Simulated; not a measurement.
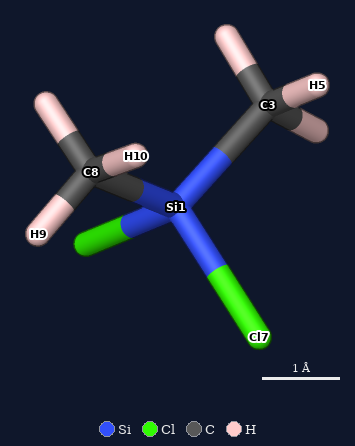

*The input geometry (stick view, seen at a tilt; atoms are numbered from 1 in the order of the input).*

# C$_{2}$H$_{6}$Cl$_{2}$Si: molecular dynamics (part 1 of 4)

- system: C$_{2}$H$_{6}$Cl$_{2}$Si
- method: RKS PBE0/STO-3G

It belongs to a series of runs on one base structure; here: dynamics from the start. Figures and captions count atoms from 1; the log counts them from 0 in places.

Input file:
```yaml
crystal:
  periodic: [false, false, false]
  atoms:
    - { symbol: Si, position_ang: [0.059284, -0.101515, 0.050829] }
    - { symbol: Cl, position_ang: [0.250066, -0.380226, 2.122715] }
    - { symbol: C, position_ang: [1.762087, 0.084939, -0.681087] }
    - { symbol: H, position_ang: [2.35178, -0.820729, -0.506508] }
    - { symbol: H, position_ang: [1.694489, 0.251453, -1.761062] }
    - { symbol: H, position_ang: [2.291082, 0.931922, -0.234442] }
    - { symbol: Cl, position_ang: [-1.000947, 1.683071, -0.261988] }
    - { symbol: C, position_ang: [-0.936851, -1.512053, -0.647907] }
    - { symbol: H, position_ang: [-1.91455, -1.58091, -0.161935] }
    - { symbol: H, position_ang: [-1.094995, -1.369332, -1.721813] }
    - { symbol: H, position_ang: [-0.409845, -2.459919, -0.498302] }
basis:
  gaussian: { orbitals: STO-3G }
hamiltonian:
  xc: pbe0
md:
  timestep: 0.5
  n_steps: 100
  ensemble: nvt_langevin
  temperature: 500.0
  initial_velocities: maxwell_boltzmann
  seed: 306575
  friction: 0.01
```

Run as:
```bash
dft run input.yaml --threads 1 --pin off --max-ram 2048MiB --backend cpu --events-out ev --progress --plain --runs-dir out
```

Log:
```
Engine: dft, x86_64-unknown-linux-gnu
Functional definition: PBE0
  parameter a = 0.25
  parameter kappa = 0.804
  parameter beta = 0.06672455060314922
  exchange = (1 - a)*pbe_x(kappa = kappa, mu = beta*pi^2/3) + a*exact_x
  correlation = pbe_c(beta = beta)
575 factors; integrals over basis functions are off by at most 7.7e-6 eV
mean field evaluation 1: about -34693.7875 eV, gradient 2.5e1 eV
mean field evaluation 2: about -34694.7908 eV, gradient 2.2e1 eV
mean field evaluation 4: about -34696.5881 eV, gradient 3.9e-1 eV
mean field evaluation 8: about -34696.5534 eV, gradient 1.4e-3 eV
mean field -34696.55338337 eV, -1275.0748186703 hartree, gradient 1.9e-5 eV, S^2 0.000000; 0 other end points of the search recorded, 0 dependent functions left out
the calculation of the forces begins
reference -34696.55340310 eV, -1275.0748193955 hartree; 33, 33 occupied and 10, 10 virtual orbitals, 575 factors
md step     0: t =     0.00 fs  T =   454.5 K  F+E_penalty+E_count = -34696.55338337 eV  E_kin = 0.646300 eV  (19 SCF iters)
these checks for a lower state are left out or cut short: starts, cluster_reference, orbital_swaps, neighbouring_geometries, increment
575 factors; integrals over basis functions are off by at most 7.8e-6 eV
mean field evaluation 16: about -34696.5408 eV, gradient 5.2e-5 eV
mean field -34696.54077204 eV, -1275.0743552124 hartree, gradient 2.4e-5 eV, S^2 0.000000; 0 other end points of the search recorded, 0 dependent functions left out
the calculation of the forces begins
reference -34696.54079176 eV, -1275.0743559370 hartree; 33, 33 occupied and 10, 10 virtual orbitals, 575 factors
md step     1: t =     0.50 fs  T =   457.7 K  F+E_penalty+E_count = -34696.54077204 eV  E_kin = 0.650734 eV  (22 SCF iters)
[... from here on the SCF iterations and repeated set-up lines of each step are left out, up to the last step ...]
md step     2: t =     1.00 fs  T =   429.9 K  F+E_penalty+E_count = -34696.50902867 eV  E_kin = 0.611212 eV  (22 SCF iters)
md step     3: t =     1.50 fs  T =   414.4 K  F+E_penalty+E_count = -34696.47211263 eV  E_kin = 0.589209 eV  (23 SCF iters)
md step     4: t =     2.00 fs  T =   382.4 K  F+E_penalty+E_count = -34696.43770071 eV  E_kin = 0.543705 eV  (23 SCF iters)
md step     5: t =     2.50 fs  T =   352.9 K  F+E_penalty+E_count = -34696.41100190 eV  E_kin = 0.501800 eV  (24 SCF iters)
md step     6: t =     3.00 fs  T =   329.2 K  F+E_penalty+E_count = -34696.39722817 eV  E_kin = 0.468040 eV  (25 SCF iters)
md step     7: t =     3.50 fs  T =   335.6 K  F+E_penalty+E_count = -34696.39503790 eV  E_kin = 0.477149 eV  (24 SCF iters)
md step     8: t =     4.00 fs  T =   332.3 K  F+E_penalty+E_count = -34696.39665697 eV  E_kin = 0.472438 eV  (24 SCF iters)
md step     9: t =     4.50 fs  T =   329.3 K  F+E_penalty+E_count = -34696.39292888 eV  E_kin = 0.468171 eV  (23 SCF iters)
md step    10: t =     5.00 fs  T =   309.0 K  F+E_penalty+E_count = -34696.38073959 eV  E_kin = 0.439356 eV  (23 SCF iters)
md step    11: t =     5.50 fs  T =   307.3 K  F+E_penalty+E_count = -34696.35882311 eV  E_kin = 0.436948 eV  (24 SCF iters)
md step    12: t =     6.00 fs  T =   306.3 K  F+E_penalty+E_count = -34696.32932915 eV  E_kin = 0.435518 eV  (24 SCF iters)
md step    13: t =     6.50 fs  T =   303.2 K  F+E_penalty+E_count = -34696.29966900 eV  E_kin = 0.431050 eV  (18 SCF iters)
md step    14: t =     7.00 fs  T =   289.2 K  F+E_penalty+E_count = -34696.27917197 eV  E_kin = 0.411253 eV  (18 SCF iters)
md step    15: t =     7.50 fs  T =   316.0 K  F+E_penalty+E_count = -34696.27542980 eV  E_kin = 0.449275 eV  (17 SCF iters)
md step    16: t =     8.00 fs  T =   318.6 K  F+E_penalty+E_count = -34696.28962190 eV  E_kin = 0.452936 eV  (19 SCF iters)
md step    17: t =     8.50 fs  T =   373.0 K  F+E_penalty+E_count = -34696.31700830 eV  E_kin = 0.530414 eV  (21 SCF iters)
md step    18: t =     9.00 fs  T =   412.8 K  F+E_penalty+E_count = -34696.34525699 eV  E_kin = 0.586951 eV  (23 SCF iters)
md step    19: t =     9.50 fs  T =   409.7 K  F+E_penalty+E_count = -34696.35677037 eV  E_kin = 0.582515 eV  (24 SCF iters)
md step    20: t =    10.00 fs  T =   412.6 K  F+E_penalty+E_count = -34696.34503366 eV  E_kin = 0.586694 eV  (25 SCF iters)
md step    21: t =    10.50 fs  T =   397.9 K  F+E_penalty+E_count = -34696.31464604 eV  E_kin = 0.565722 eV  (24 SCF iters)
md step    22: t =    11.00 fs  T =   401.7 K  F+E_penalty+E_count = -34696.27724591 eV  E_kin = 0.571095 eV  (24 SCF iters)
md step    23: t =    11.50 fs  T =   364.1 K  F+E_penalty+E_count = -34696.24652638 eV  E_kin = 0.517768 eV  (25 SCF iters)
md step    24: t =    12.00 fs  T =   340.6 K  F+E_penalty+E_count = -34696.23185587 eV  E_kin = 0.484271 eV  (18 SCF iters)
md step    25: t =    12.50 fs  T =   349.1 K  F+E_penalty+E_count = -34696.23876375 eV  E_kin = 0.496337 eV  (18 SCF iters)
md step    26: t =    13.00 fs  T =   371.1 K  F+E_penalty+E_count = -34696.26046134 eV  E_kin = 0.527605 eV  (24 SCF iters)
md step    27: t =    13.50 fs  T =   365.1 K  F+E_penalty+E_count = -34696.28728966 eV  E_kin = 0.519131 eV  (25 SCF iters)
md step    28: t =    14.00 fs  T =   411.6 K  F+E_penalty+E_count = -34696.31047438 eV  E_kin = 0.585254 eV  (25 SCF iters)
md step    29: t =    14.50 fs  T =   426.3 K  F+E_penalty+E_count = -34696.31668708 eV  E_kin = 0.606090 eV  (24 SCF iters)
md step    30: t =    15.00 fs  T =   415.8 K  F+E_penalty+E_count = -34696.30642966 eV  E_kin = 0.591215 eV  (23 SCF iters)
md step    31: t =    15.50 fs  T =   403.9 K  F+E_penalty+E_count = -34696.28421551 eV  E_kin = 0.574349 eV  (23 SCF iters)
md step    32: t =    16.00 fs  T =   380.2 K  F+E_penalty+E_count = -34696.26265232 eV  E_kin = 0.540524 eV  (24 SCF iters)
md step    33: t =    16.50 fs  T =   355.3 K  F+E_penalty+E_count = -34696.25556773 eV  E_kin = 0.505237 eV  (23 SCF iters)
md step    34: t =    17.00 fs  T =   355.8 K  F+E_penalty+E_count = -34696.26498983 eV  E_kin = 0.505865 eV  (24 SCF iters)
md step    35: t =    17.50 fs  T =   392.4 K  F+E_penalty+E_count = -34696.29135628 eV  E_kin = 0.557877 eV  (20 SCF iters)
md step    36: t =    18.00 fs  T =   399.1 K  F+E_penalty+E_count = -34696.33082745 eV  E_kin = 0.567454 eV  (24 SCF iters)
md step    37: t =    18.50 fs  T =   423.3 K  F+E_penalty+E_count = -34696.37662249 eV  E_kin = 0.601911 eV  (24 SCF iters)
md step    38: t =    19.00 fs  T =   427.8 K  F+E_penalty+E_count = -34696.41514961 eV  E_kin = 0.608317 eV  (24 SCF iters)
md step    39: t =    19.50 fs  T =   444.8 K  F+E_penalty+E_count = -34696.43337514 eV  E_kin = 0.632422 eV  (23 SCF iters)
md step    40: t =    20.00 fs  T =   445.3 K  F+E_penalty+E_count = -34696.42298745 eV  E_kin = 0.633109 eV  (23 SCF iters)
md step    41: t =    20.50 fs  T =   417.8 K  F+E_penalty+E_count = -34696.38391975 eV  E_kin = 0.594005 eV  (24 SCF iters)
md step    42: t =    21.00 fs  T =   366.2 K  F+E_penalty+E_count = -34696.32892552 eV  E_kin = 0.520691 eV  (25 SCF iters)
md step    43: t =    21.50 fs  T =   328.6 K  F+E_penalty+E_count = -34696.27965022 eV  E_kin = 0.467288 eV  (24 SCF iters)
md step    44: t =    22.00 fs  T =   330.3 K  F+E_penalty+E_count = -34696.25164623 eV  E_kin = 0.469668 eV  (24 SCF iters)
md step    45: t =    22.50 fs  T =   317.0 K  F+E_penalty+E_count = -34696.24828575 eV  E_kin = 0.450673 eV  (24 SCF iters)
md step    46: t =    23.00 fs  T =   327.7 K  F+E_penalty+E_count = -34696.26314346 eV  E_kin = 0.465981 eV  (24 SCF iters)
md step    47: t =    23.50 fs  T =   332.2 K  F+E_penalty+E_count = -34696.28180582 eV  E_kin = 0.472353 eV  (24 SCF iters)
md step    48: t =    24.00 fs  T =   341.9 K  F+E_penalty+E_count = -34696.29234107 eV  E_kin = 0.486186 eV  (23 SCF iters)
md step    49: t =    24.50 fs  T =   362.8 K  F+E_penalty+E_count = -34696.28913736 eV  E_kin = 0.515787 eV  (23 SCF iters)
md step    50: t =    25.00 fs  T =   348.7 K  F+E_penalty+E_count = -34696.26892575 eV  E_kin = 0.495829 eV  (23 SCF iters)
md step    51: t =    25.50 fs  T =   332.0 K  F+E_penalty+E_count = -34696.23679941 eV  E_kin = 0.472078 eV  (24 SCF iters)
md step    52: t =    26.00 fs  T =   315.3 K  F+E_penalty+E_count = -34696.20166480 eV  E_kin = 0.448296 eV  (21 SCF iters)
md step    53: t =    26.50 fs  T =   278.2 K  F+E_penalty+E_count = -34696.17568897 eV  E_kin = 0.395537 eV  (18 SCF iters)
md step    54: t =    27.00 fs  T =   297.7 K  F+E_penalty+E_count = -34696.16986359 eV  E_kin = 0.423320 eV  (18 SCF iters)
md step    55: t =    27.50 fs  T =   304.4 K  F+E_penalty+E_count = -34696.18567975 eV  E_kin = 0.432836 eV  (18 SCF iters)
md step    56: t =    28.00 fs  T =   331.9 K  F+E_penalty+E_count = -34696.22027184 eV  E_kin = 0.471972 eV  (24 SCF iters)
md step    57: t =    28.50 fs  T =   387.6 K  F+E_penalty+E_count = -34696.26309956 eV  E_kin = 0.551169 eV  (24 SCF iters)
md step    58: t =    29.00 fs  T =   414.7 K  F+E_penalty+E_count = -34696.29863026 eV  E_kin = 0.589693 eV  (24 SCF iters)
md step    59: t =    29.50 fs  T =   434.5 K  F+E_penalty+E_count = -34696.31587780 eV  E_kin = 0.617851 eV  (23 SCF iters)
md step    60: t =    30.00 fs  T =   450.3 K  F+E_penalty+E_count = -34696.30945174 eV  E_kin = 0.640280 eV  (23 SCF iters)
md step    61: t =    30.50 fs  T =   439.7 K  F+E_penalty+E_count = -34696.28717369 eV  E_kin = 0.625135 eV  (22 SCF iters)
md step    62: t =    31.00 fs  T =   432.7 K  F+E_penalty+E_count = -34696.25936814 eV  E_kin = 0.615195 eV  (22 SCF iters)
md step    63: t =    31.50 fs  T =   397.3 K  F+E_penalty+E_count = -34696.23894683 eV  E_kin = 0.564843 eV  (22 SCF iters)
md step    64: t =    32.00 fs  T =   407.4 K  F+E_penalty+E_count = -34696.23269066 eV  E_kin = 0.579296 eV  (23 SCF iters)
md step    65: t =    32.50 fs  T =   421.4 K  F+E_penalty+E_count = -34696.23595802 eV  E_kin = 0.599160 eV  (22 SCF iters)
md step    66: t =    33.00 fs  T =   447.5 K  F+E_penalty+E_count = -34696.23915994 eV  E_kin = 0.636305 eV  (22 SCF iters)
md step    67: t =    33.50 fs  T =   448.4 K  F+E_penalty+E_count = -34696.23781830 eV  E_kin = 0.637567 eV  (23 SCF iters)
md step    68: t =    34.00 fs  T =   436.0 K  F+E_penalty+E_count = -34696.22914440 eV  E_kin = 0.619878 eV  (23 SCF iters)
md step    69: t =    34.50 fs  T =   427.9 K  F+E_penalty+E_count = -34696.20864847 eV  E_kin = 0.608369 eV  (22 SCF iters)
md step    70: t =    35.00 fs  T =   422.3 K  F+E_penalty+E_count = -34696.17707347 eV  E_kin = 0.600445 eV  (22 SCF iters)
md step    71: t =    35.50 fs  T =   422.7 K  F+E_penalty+E_count = -34696.13583269 eV  E_kin = 0.601088 eV  (23 SCF iters)
md step    72: t =    36.00 fs  T =   386.4 K  F+E_penalty+E_count = -34696.09495455 eV  E_kin = 0.549435 eV  (21 SCF iters)
md step    73: t =    36.50 fs  T =   359.2 K  F+E_penalty+E_count = -34696.06663702 eV  E_kin = 0.510778 eV  (24 SCF iters)
md step    74: t =    37.00 fs  T =   362.6 K  F+E_penalty+E_count = -34696.05637774 eV  E_kin = 0.515581 eV  (25 SCF iters)
md step    75: t =    37.50 fs  T =   380.0 K  F+E_penalty+E_count = -34696.06763820 eV  E_kin = 0.540306 eV  (24 SCF iters)
md step    76: t =    38.00 fs  T =   408.6 K  F+E_penalty+E_count = -34696.09330651 eV  E_kin = 0.581013 eV  (24 SCF iters)
md step    77: t =    38.50 fs  T =   394.8 K  F+E_penalty+E_count = -34696.12322126 eV  E_kin = 0.561328 eV  (24 SCF iters)
md step    78: t =    39.00 fs  T =   423.0 K  F+E_penalty+E_count = -34696.15102771 eV  E_kin = 0.601457 eV  (23 SCF iters)
md step    79: t =    39.50 fs  T =   446.6 K  F+E_penalty+E_count = -34696.16512982 eV  E_kin = 0.635039 eV  (23 SCF iters)
md step    80: t =    40.00 fs  T =   445.4 K  F+E_penalty+E_count = -34696.15801140 eV  E_kin = 0.633226 eV  (23 SCF iters)
md step    81: t =    40.50 fs  T =   432.1 K  F+E_penalty+E_count = -34696.13229852 eV  E_kin = 0.614368 eV  (23 SCF iters)
md step    82: t =    41.00 fs  T =   414.2 K  F+E_penalty+E_count = -34696.09701485 eV  E_kin = 0.589002 eV  (24 SCF iters)
md step    83: t =    41.50 fs  T =   434.0 K  F+E_penalty+E_count = -34696.06633102 eV  E_kin = 0.617033 eV  (24 SCF iters)
md step    84: t =    42.00 fs  T =   431.3 K  F+E_penalty+E_count = -34696.05435107 eV  E_kin = 0.613301 eV  (24 SCF iters)
md step    85: t =    42.50 fs  T =   431.9 K  F+E_penalty+E_count = -34696.06095654 eV  E_kin = 0.614155 eV  (24 SCF iters)
md step    86: t =    43.00 fs  T =   457.0 K  F+E_penalty+E_count = -34696.08570957 eV  E_kin = 0.649737 eV  (24 SCF iters)
md step    87: t =    43.50 fs  T =   479.4 K  F+E_penalty+E_count = -34696.12090295 eV  E_kin = 0.681710 eV  (24 SCF iters)
md step    88: t =    44.00 fs  T =   509.9 K  F+E_penalty+E_count = -34696.15055029 eV  E_kin = 0.724988 eV  (23 SCF iters)
md step    89: t =    44.50 fs  T =   502.5 K  F+E_penalty+E_count = -34696.16329567 eV  E_kin = 0.714421 eV  (24 SCF iters)
md step    90: t =    45.00 fs  T =   486.5 K  F+E_penalty+E_count = -34696.15688860 eV  E_kin = 0.691756 eV  (21 SCF iters)
md step    91: t =    45.50 fs  T =   477.1 K  F+E_penalty+E_count = -34696.13360562 eV  E_kin = 0.678371 eV  (24 SCF iters)
md step    92: t =    46.00 fs  T =   458.6 K  F+E_penalty+E_count = -34696.10000725 eV  E_kin = 0.652064 eV  (24 SCF iters)
md step    93: t =    46.50 fs  T =   446.6 K  F+E_penalty+E_count = -34696.06723978 eV  E_kin = 0.634970 eV  (24 SCF iters)
md step    94: t =    47.00 fs  T =   447.1 K  F+E_penalty+E_count = -34696.04482645 eV  E_kin = 0.635745 eV  (25 SCF iters)
md step    95: t =    47.50 fs  T =   448.3 K  F+E_penalty+E_count = -34696.04590723 eV  E_kin = 0.637481 eV  (24 SCF iters)
md step    96: t =    48.00 fs  T =   471.5 K  F+E_penalty+E_count = -34696.07997649 eV  E_kin = 0.670449 eV  (23 SCF iters)
md step    97: t =    48.50 fs  T =   513.6 K  F+E_penalty+E_count = -34696.14142446 eV  E_kin = 0.730247 eV  (24 SCF iters)
md step    98: t =    49.00 fs  T =   548.2 K  F+E_penalty+E_count = -34696.20728498 eV  E_kin = 0.779451 eV  (23 SCF iters)
md step    99: t =    49.50 fs  T =   549.5 K  F+E_penalty+E_count = -34696.24805905 eV  E_kin = 0.781245 eV  (23 SCF iters)
these checks for a lower state are left out or cut short: starts, cluster_reference, orbital_swaps, neighbouring_geometries, increment
575 factors; integrals over basis functions are off by at most 8.7e-6 eV
mean field evaluation 768: about -34696.2462 eV, gradient 1.3e-1 eV
mean field -34696.24625803 eV, -1275.0635320223 hartree, gradient 2.5e-5 eV, S^2 0.000000; 0 other end points of the search recorded, 0 dependent functions left out
the calculation of the forces begins
reference -34696.24627780 eV, -1275.0635327487 hartree; 33, 33 occupied and 10, 10 virtual orbitals, 575 factors
575 factors; integrals over basis functions are off by at most 8.7e-6 eV
mean field -34696.24625803 eV, -1275.0635320223 hartree, gradient 2.5e-5 eV, S^2 0.000000; 1 other end points of the search recorded, 0 dependent functions left out
the calculation of the forces begins
reference -34696.24627780 eV, -1275.0635327487 hartree; 33, 33 occupied and 10, 10 virtual orbitals, 575 factors
md step   100: t =    50.00 fs  T =   559.7 K  F+E_penalty+E_count = -34696.24625803 eV  E_kin = 0.795779 eV  (19 SCF iters)
```

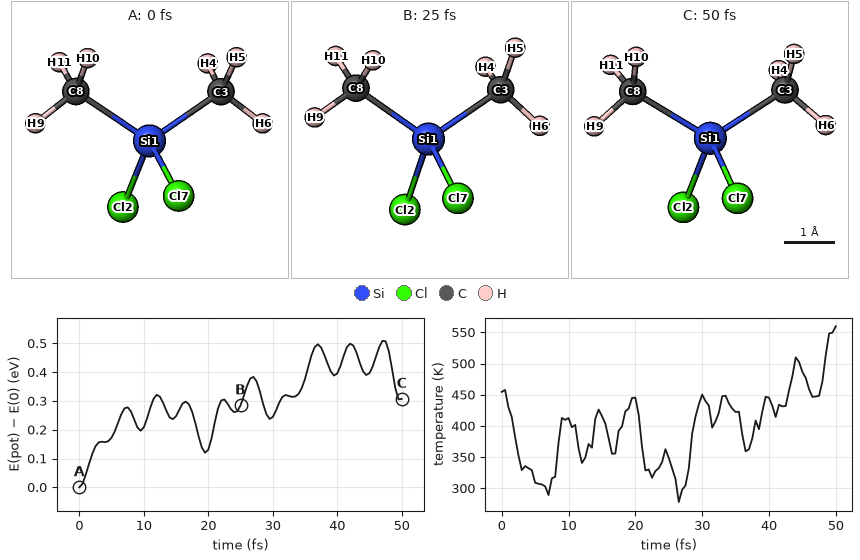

*Frames of the molecular dynamics (ball-and-stick, seen at a tilt) above the curves, on which the letters mark them.*

The trajectory kept here has 101 frames over 50 fs. The temperature starts at 455 K, ranges from 278 to 560 K and averages 426 K over the second half. The potential energy ends 0.307 eV above its first value. After an unweighted best fit of the last frame on the first, the root-mean-square displacement is 0.15 Å, and H4 has moved furthest (0.27 Å).

```
Total energy: -34696.24627780 eV, -1275.0635327487 hartree
Atom 0 at    -0.016373    -0.105064     0.083214 Å, force     0.146542    -1.130465    -1.004805 eV/Å
Atom 1 at    -0.078550    -0.212402     2.136274 Å, force     0.191983    -0.412587     1.187600 eV/Å
Atom 2 at     1.784259    -0.183500    -0.539803 Å, force    -2.013504     1.573391     1.255651 eV/Å
Atom 3 at     2.326359    -1.013546    -0.140935 Å, force     0.520028    -0.898183     0.197947 eV/Å
Atom 4 at     1.725789    -0.174010    -1.602560 Å, force     0.347295    -0.315339    -1.372476 eV/Å
Atom 5 at     2.239191     0.759476    -0.219721 Å, force     0.297962    -0.153603    -0.011122 eV/Å
Atom 6 at    -0.765093     1.804611    -0.227559 Å, force    -0.194360     0.617440    -0.580890 eV/Å
Atom 7 at    -1.261169    -1.387045    -0.567072 Å, force    -1.250745     0.411109     0.800843 eV/Å
Atom 8 at    -2.280335    -1.181358    -0.146329 Å, force     1.056706    -0.053120     0.076746 eV/Å
Atom 9 at    -1.456307    -1.389706    -1.631151 Å, force     0.574127     0.310716    -0.756941 eV/Å
Atom 10 at    -1.017519    -2.417371    -0.293332 Å, force     0.323965     0.050641     0.207447 eV/Å
Dipole moment:     0.248316    -0.539833    -0.541860 e Å
```

Trajectory as extended XYZ (Å, eV, eV/Å), 68 of the 101 frames kept, from step=0 to step=100:
```
11
Properties=species:S:1:pos:R:3:forces:R:3 step=0 time_fs=0.0 energy=-34696.55338 temperature=454.5
Si    0.0593   -0.1015    0.0508    0.0018  -0.0035  -0.0012
Cl    0.2501   -0.3802    2.1227   -0.0002   0.0004   0.0003
C     1.7621    0.0849   -0.6811   -0.0030   0.0043  -0.0023
H     2.3518   -0.8207   -0.5065    0.0005  -0.0023   0.0005
H     1.6945    0.2515   -1.7611    0.0012  -0.0001   0.0007
H     2.2911    0.9319   -0.2344    0.0000  -0.0010  -0.0001
Cl   -1.0009    1.6831   -0.2620   -0.0007   0.0013   0.0015
C    -0.9369   -1.5121   -0.6479   -0.0021   0.0025   0.0009
H    -1.9146   -1.5809   -0.1619    0.0017   0.0000  -0.0023
H    -1.0950   -1.3693   -1.7218    0.0010  -0.0016   0.0009
H    -0.4098   -2.4599   -0.4983   -0.0003   0.0000   0.0012
11
Properties=species:S:1:pos:R:3:forces:R:3 step=1 time_fs=0.5 energy=-34696.54077 temperature=457.7
Si    0.0587   -0.1021    0.0521    0.0226  -0.0567  -0.0998
Cl    0.2484   -0.3779    2.1220   -0.0080  -0.0190   0.0498
C     1.7660    0.0800   -0.6806   -0.3981   0.1503   0.4422
H     2.3501   -0.8205   -0.5214    0.2225  -0.3095   0.1544
H     1.6799    0.2357   -1.7466    0.0109   0.1784  -0.5977
H     2.2890    0.9302   -0.2368    0.0688   0.0109  -0.0176
Cl   -0.9981    1.6843   -0.2610    0.0074   0.0104  -0.0038
C    -0.9397   -1.5129   -0.6525   -0.2707  -0.2118   0.3679
H    -1.9227   -1.5960   -0.1532    0.4049   0.0884  -0.2313
H    -1.1048   -1.3793   -1.7265    0.0130   0.0259   0.0061
H    -0.4042   -2.4598   -0.4948   -0.0732   0.1327  -0.0701
```

The PBE0/STO-3G dynamics run behind this (11 atoms in its input) took 1.7 min on one thread of AMD EPYC 9R45 (Zen 5), with a peak memory of 0.14 GiB. The host was shared with other jobs. The program was a development build.
